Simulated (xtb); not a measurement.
Run report: CH6AlBO, calculation of the molecule and its ions

- system: CH6AlBO, SMILES B[O][AlH][CH3]
- method: GFN1-xTB (xtb 6.7.1)

The geometry was optimised with GFN2-xTB.

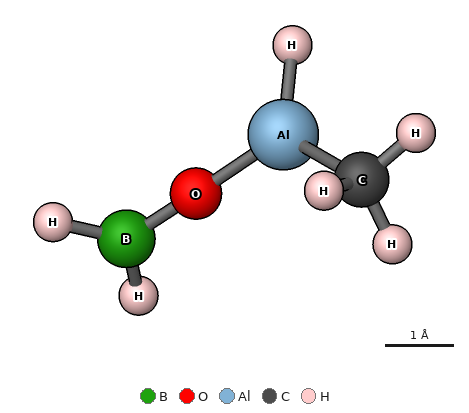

Fig. 1: The input geometry (ball-and-stick view, seen at a tilt). Sticks mark near contacts.

The input (in.coord)
```
$coord angs
    -0.4250900     2.3706000     0.4068900  B
     0.1154700     1.1659700     0.2467400  O
     0.8388800    -0.3257500     0.0441300  Al
    -0.2022600    -1.9566400    -0.4041200  C
    -0.6704800     3.0293900    -0.5403900  H
    -0.6620100     2.7664600     1.4923300  H
     2.3544900    -0.2295300     0.2473200  H
    -0.9412700    -2.1981200     0.3677400  H
     0.4393600    -2.8327900    -0.5201700  H
    -0.7640000    -1.8406900    -1.3374800  H
$end
```

Run on 1 thread of Intel Xeon (Sapphire Rapids), 128 GiB of memory available, shared host.

Launch command:
```bash
xtb in.coord --vipea --json > xtb.out
```

What the program printed
```
* xtb version 6.7.1
   ID    Z sym.   atoms
    1    5 B      1
    2    8 O      2
    3   13 Al     3
    4    6 C      4
    5    1 H      5-10

           -------------------------------------------------
          |                Calculation Setup                |
           -------------------------------------------------

          program call               : xtb in.coord --vipea --json
          coordinate file            : in.coord
          omp threads                :                     1

           -------------------------------------------------
          |                 G F N 1 - x T B                 |
           -------------------------------------------------

      * Hamiltonian:
        H0-scaling (s, p, d)           1.850000    2.250000    2.000000
        zeta-weighting                 0.000000
      * Dispersion:
        s8                             2.400000
        a1                             0.630000
        a2                             5.000000
        s9                             0.000000
      * Repulsion:
        kExp                           1.500000
        rExp                           1.000000
      * Coulomb:
        alpha                          2.000000
        third order                    atomic
        anisotropic                    false
      * Halogen bond correction:
        rad-scale                      1.300000
        damping                        0.440000

          ...................................................
          :                      SETUP                      :
          :.................................................:
          :  # basis functions                  34          :
          :  # atomic orbitals                  33          :
          :  # shells                           21          :
          :  # electrons                        22          :
          :  # halogen bonds                     0          :
          :  max. iterations                   250          :
          :  Hamiltonian                  GFN1-xTB          :
          :  restarted?                      false          :
          :  GBSA solvation                  false          :
          :  PC potential                    false          :
          :  electronic temp.          300.0000000     K    :
          :  accuracy                    1.0000000          :
          :  -> integral cutoff          0.2500000E+02      :
          :  -> integral neglect         0.1000000E-07      :
          :  -> SCF convergence          0.1000000E-05 Eh   :
          :  -> wf. convergence          0.2000000E-04 e    :
          :  Broyden damping             0.4000000          :
          :  net charge                          0          :
          :  unpaired electrons                  0          :
          ...................................................

 iter      E             dE          RMSdq      gap      omega  full diag
   1    -12.8839643 -0.128840E+02  0.755E+00    5.32       0.0  T
   2    -12.9097606 -0.257963E-01  0.444E+00    5.27       1.0  T
   3    -12.9084585  0.130210E-02  0.118E+00    5.12       1.0  T
   4    -12.9145138 -0.605533E-02  0.493E-01    5.18       1.0  T
   5    -12.9157261 -0.121224E-02  0.774E-02    5.24       1.0  T
   6    -12.9157633 -0.372661E-04  0.255E-02    5.27       1.2  T
   7    -12.9157675 -0.415200E-05  0.406E-03    5.28       7.8  T
   8    -12.9157676 -0.125158E-06  0.502E-04    5.28      63.0  T
   9    -12.9157676 -0.202872E-09  0.144E-04    5.28     220.0  T
  10    -12.9157676 -0.103126E-09  0.637E-05    5.28     496.6  T

   *** convergence criteria satisfied after 10 iterations ***

         #    Occupation            Energy/Eh            Energy/eV
      -------------------------------------------------------------
         1        2.0000           -0.7601072             -20.6836
       ...           ...                  ...                  ...
         5        2.0000           -0.5405074             -14.7080
         6        2.0000           -0.5154337             -14.0257
         7        2.0000           -0.5131073             -13.9624
         8        2.0000           -0.5098651             -13.8741
         9        2.0000           -0.4853467             -13.2070
        10        2.0000           -0.4277504             -11.6397
        11        2.0000           -0.4113670             -11.1939 (HOMO)
        12                         -0.2173946              -5.9156 (LUMO)
        13                         -0.2043937              -5.5618
        14                         -0.1246720              -3.3925
        15                         -0.1118319              -3.0431
        16                         -0.1016585              -2.7663
       ...                                ...                  ...
        33                          1.0832956              29.4780
      -------------------------------------------------------------
                  HL-Gap            0.1939723 Eh            5.2783 eV
             Fermi-level           -0.3143808 Eh           -8.5547 eV

 SCC (total)                   0 d,  0 h,  0 min,  0.007 sec
 SCC setup                      ...        0 min,  0.000 sec (  1.048%)
 Dispersion                     ...        0 min,  0.000 sec (  0.704%)
 classical contributions        ...        0 min,  0.000 sec (  0.199%)
 integral evaluation            ...        0 min,  0.002 sec ( 23.750%)
 iterations                     ...        0 min,  0.002 sec ( 28.443%)
 molecular gradient             ...        0 min,  0.003 sec ( 44.153%)
 printout                       ...        0 min,  0.000 sec (  1.596%)

         :::::::::::::::::::::::::::::::::::::::::::::::::::::
         ::                     SUMMARY                     ::
         :::::::::::::::::::::::::::::::::::::::::::::::::::::
         :: total energy             -12.794585769270 Eh    ::
         :: gradient norm              0.031550095972 Eh/a0 ::
         :: HOMO-LUMO gap              5.278256112935 eV    ::
         ::.................................................::
         :: SCC energy               -12.915767621024 Eh    ::
         :: -> electrostatic           0.040802967898 Eh    ::
         :: repulsion energy           0.123463230128 Eh    ::
         :: dispersion energy         -0.002281378375 Eh    ::
         :: halogen bond corr.         0.000000000000 Eh    ::
         :: add. restraining           0.000000000000 Eh    ::
         :: total charge               0.000000000000 e     ::
         :::::::::::::::::::::::::::::::::::::::::::::::::::::

           -------------------------------------------------
          |        vertical delta SCC IP calculation        |
           -------------------------------------------------

 iter      E             dE          RMSdq      gap      omega  full diag
   1    -12.3496353 -0.123496E+02  0.153E+00    5.28       0.0  T
   2    -12.3187802  0.308551E-01  0.207E+00    3.97       1.0  T
   3    -12.3481437 -0.293635E-01  0.146E+00    5.11       1.0  T
   4    -12.3350746  0.130691E-01  0.173E+00    4.62       1.0  T
   5    -12.3499548 -0.148802E-01  0.140E+00    5.22       1.0  T
   6    -12.3628681 -0.129133E-01  0.105E+00    5.28       1.0  T
   7    -12.3632618 -0.393712E-03  0.109E+00    5.42       1.0  T
   8    -12.3789194 -0.156575E-01  0.760E-01    5.35       1.0  T
   9    -12.3858042 -0.688490E-02  0.593E-01    5.43       1.0  T
  10    -12.3946085 -0.880422E-02  0.222E-01    5.42       1.0  T
  11    -12.3958010 -0.119253E-02  0.901E-02    5.41       1.0  T
  12    -12.3960204 -0.219404E-03  0.233E-02    5.41       1.4  T
  13    -12.3960361 -0.157240E-04  0.420E-03    5.41       7.5  T
  14    -12.3960361  0.430880E-07  0.432E-03    5.41       7.3  T
  15    -12.3960366 -0.471136E-06  0.165E-03    5.41      19.1  T
  16    -12.3960366 -0.753145E-07  0.404E-04    5.41      78.3  T
  17    -12.3960366 -0.413922E-08  0.151E-04    5.41     209.8  T
  18    -12.3960366 -0.553499E-09  0.625E-05    5.41     506.1  T
     SCC iter.                  ...        0 min,  0.003 sec
     gradient                   ...        0 min,  0.003 sec
------------------------------------------------------------------------
empirical IP shift (eV):    4.8455
delta SCC IP (eV):    9.2971
------------------------------------------------------------------------
           -------------------------------------------------
          |        vertical delta SCC EA calculation        |
           -------------------------------------------------

 iter      E             dE          RMSdq      gap      omega  full diag
   1    -12.9348911 -0.129349E+02  0.331E+00    0.31       0.0  T
   2    -12.9729521 -0.380610E-01  0.253E+00    2.31       1.0  T
   3    -13.0091590 -0.362069E-01  0.147E+00    0.85       1.0  T
   4    -12.9293722  0.797869E-01  0.287E+00    0.77       1.0  T
   5    -13.0274146 -0.980424E-01  0.338E-01    0.18       1.0  T
   6    -12.9532978  0.741168E-01  0.224E+00    0.25       1.0  T
   7    -13.0191442 -0.658464E-01  0.771E-01    0.35       1.0  T
   8    -13.0223511 -0.320693E-02  0.592E-01    0.27       1.0  T
   9    -13.0270208 -0.466968E-02  0.208E-01    0.19       1.0  T
  10    -13.0274246 -0.403815E-03  0.135E-01    0.18       1.0  T
  11    -13.0276872 -0.262614E-03  0.422E-02    0.17       1.0  T
  12    -13.0276687  0.184597E-04  0.542E-02    0.17       1.0  T
  13    -13.0277145 -0.457715E-04  0.916E-03    0.16       3.5  T
  14    -13.0277156 -0.112784E-05  0.315E-03    0.16      10.0  T
  15    -13.0277158 -0.134644E-06  0.130E-03    0.16      24.4  T
  16    -13.0277158 -0.254888E-07  0.225E-04    0.16     140.9  T
  17    -13.0277158 -0.180847E-09  0.195E-04    0.16     162.2  T
  18    -13.0277158 -0.592605E-09  0.238E-05    0.16    1328.5  T
     SCC iter.                  ...        0 min,  0.003 sec
     gradient                   ...        0 min,  0.003 sec
------------------------------------------------------------------------
empirical EA shift (eV):    4.8455
delta SCC EA (eV):   -1.7992
------------------------------------------------------------------------
           -------------------------------------------------
          |                Property Printout                |
           -------------------------------------------------

    * Orbital Energies and Occupations

         #    Occupation            Energy/Eh            Energy/eV
      -------------------------------------------------------------
         1        2.0000           -0.5497310             -14.9589
         2        2.0000           -0.4196543             -11.4194
         3        2.0000           -0.4016492             -10.9294
         4        2.0000           -0.3393427              -9.2340
         5        2.0000           -0.3303758              -8.9900
         6        2.0000           -0.3164830              -8.6119
         7        2.0000           -0.3140185              -8.5449
         8        2.0000           -0.3124050              -8.5010
         9        2.0000           -0.2813817              -7.6568
        10        2.0000           -0.2239435              -6.0938
        11        2.0000           -0.2182521              -5.9389
        12        0.9597           -0.0093272              -0.2538 (HOMO)
        13        0.0403           -0.0033017              -0.0898 (LUMO)
        14                          0.0676647               1.8413
        15                          0.0875972               2.3836
        16                          0.0964294               2.6240
        17                          0.1061306               2.8880
        18                          0.1145452               3.1169
        19                          0.1277523               3.4763
        20                          0.1574427               4.2842
        21                          0.2302333               6.2650
        22                          0.2389012               6.5008
        23                          0.2923468               7.9552
       ...                                ...                  ...
        33                          1.2937916              35.2059
      -------------------------------------------------------------
                  HL-Gap            0.0060255 Eh            0.1640 eV
             Fermi-level           -0.0600520 Eh           -1.6341 eV

  Mulliken/CM5 charges         n(s)   n(p)   n(d)
     1B     0.24899  0.00561   0.871  1.880  0.000
     2O    -0.49263 -0.49262   1.627  4.865  0.000
     3Al    0.12726  0.01258   1.370  1.042  0.461
     4C    -0.27338 -0.38687   1.037  3.236  0.000
     5H    -0.17189 -0.05970   1.172  0.000  0.000
     6H    -0.17176 -0.05955   1.172  0.000  0.000
     7H    -0.22278 -0.13594   1.223  0.000  0.000
     8H    -0.01313  0.04022   1.013  0.000  0.000
     9H    -0.01915  0.03440   1.019  0.000  0.000
    10H    -0.01152  0.04187   1.012  0.000  0.000

Wiberg/Mayer (AO) data.
largest (>0.10) Wiberg bond orders for each atom

 ---------------------------------------------------------------------------
     #   Z sym  total        # sym  WBO       # sym  WBO       # sym  WBO
 ---------------------------------------------------------------------------
     1   5 B    3.375 --     2 O    1.224     6 H    0.918     5 H    0.918
                             3 Al   0.194
     2   8 O    2.336 --     1 B    1.224     3 Al   1.026
     3  13 Al   3.026 --     2 O    1.026     7 H    0.815     4 C    0.763
                             1 B    0.194
     4   6 C    3.739 --     9 H    0.949    10 H    0.944     8 H    0.944
                             3 Al   0.763
     5   1 H    0.985 --     1 B    0.918
     6   1 H    0.985 --     1 B    0.918
     7   1 H    0.951 --     3 Al   0.815
     8   1 H    1.029 --     4 C    0.944
     9   1 H    1.017 --     4 C    0.949
    10   1 H    1.026 --     4 C    0.944
 ---------------------------------------------------------------------------

Topologies differ in total number of bonds
Writing topology from bond orders to xtbtopo.mol

 dipole moment from electron density (au)
     X       Y       Z
  -0.8051  -1.0472  -0.3455  total (Debye):    3.470

           -------------------------------------------------
          | TOTAL ENERGY              -12.906533953456 Eh   |
          | GRADIENT NORM               0.093536533057 Eh/α |
          | HOMO-LUMO GAP               0.163962001997 eV   |
           -------------------------------------------------

------------------------------------------------------------------------
------------------------------------------------------------------------
 total:
 *  cpu-time:     0 d,  0 h,  0 min,  0.027 sec
 * ratio c/w:     1.000 speedup
 SCF:
 *  cpu-time:     0 d,  0 h,  0 min,  0.022 sec
 * ratio c/w:     1.000 speedup
```

Standard error
```
normal termination of xtb
```

Results in brief

- outcome: converged
- electrons treated: 22
- total energy: −12.794586 hartree
- dispersion energy: −0.002281 hartree
- basis functions: 34
- peak memory: 0.07 GiB
